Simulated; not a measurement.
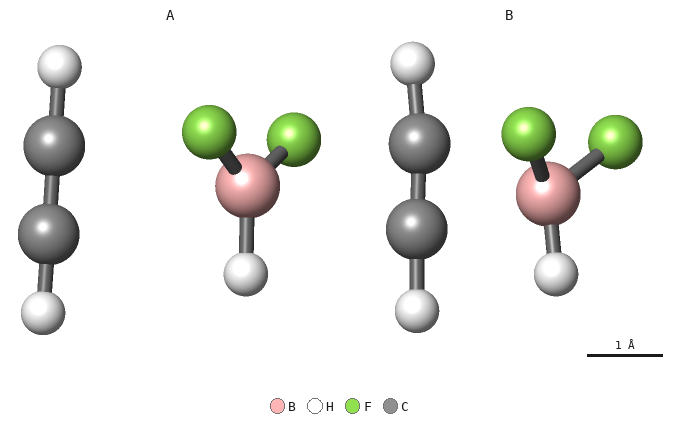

Two geometries of C$_{2}$H$_{3}$BF$_{2}$ (started from a transition state, displaced along its imaginary mode), drawn at one scale. One is the start of a relaxation, the other its converged end. Style: ball-and-stick. Shown at a tilt.

These are results of an electronic-structure code, RKS PBE0-D4/def2-TZVP, not measurements. (force threshold 0.005 eV/Å; at most 200 steps)

Question: Which geometry has the lower energy?

Answer: Structure A is the relaxed one. The B atom moves most after the best rigid fit: 0.61 Å. By element the largest moves are B 0.61 Å, H 0.55 Å, C 0.46 Å, F 0.30 Å. Among the contacts that change: B–C 2.103 → 3.170 Å, B–C 2.148 → 3.098 Å, B–F 1.422 → 1.316 Å, B–H 1.093 → 1.191 Å. Among the angles between lasting bonds that change: F–B–F 107.9° → 117.8°, C–C–H 172.0° → 179.8°, C–C–H 177.5° → 179.5°. Over 12 geometry steps the energy falls by 0.980 eV. Largest force component: 6.1 eV/Å at the start, 0.0021 eV/Å at the end.

A run of the PBE0-D4/def2-TZVP calculation behind this (8 atoms in its input) took 23 s of wall time on 4 threads of Arm Neoverse V2. Command: `dft run in.yaml --threads 4 --pin off --events-out ev --progress --plain --max-ram 9574MiB`. The host was shared, and the program was a development build.
